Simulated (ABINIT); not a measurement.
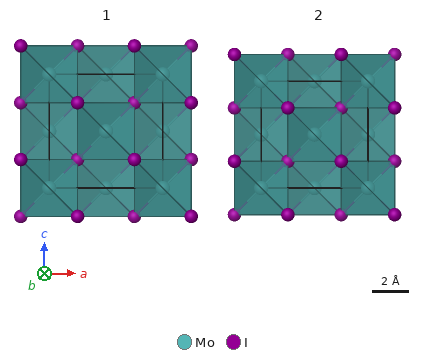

Two geometries of crystalline MoI (a generated structure, set up in F-43m), drawn at one scale. One is the start of a relaxation, the other its converged end. A polyhedral model of the conventional cell (4 times the calculation's cell), seen along the b axis. Lengths and directions refer to the drawn axes.

These are results of ABINIT, Kohn-Sham DFT of a periodic cell, LDA, PseudoDojo NC SR LDA v0.4.1 standard, not measurements. Set-up: plane-wave cutoff 1088 eV; k-point mesh 5 × 5 × 5; occupations fermi-dirac; smearing width 0.05 eV; no spin polarisation.

Question: Which of the two is the end point?

Answer: Structure 2 is the relaxed one. The run lets cell and atoms move. Over 5 geometry steps the energy falls by 232 meV per atom. All forces vanish by symmetry, so only the cell relaxes. Pressure: −11.20 GPa at the start and 0.00 GPa at the end. No atom moves by more than 0.005 Å relative to the cell. The drawn cell changes as follows: a = b = c 6.358 → 5.973 Å (−6.1 %); the volume changes by −17.1 %. Near-neighbour distances that change, for instance: I–Mo 2.753 → 2.586 Å. The space group stays F-43m (No. 216). The run took 3.4 min on 1 thread of Arm Neoverse V2 (shared host), peak memory 0.11 GiB.
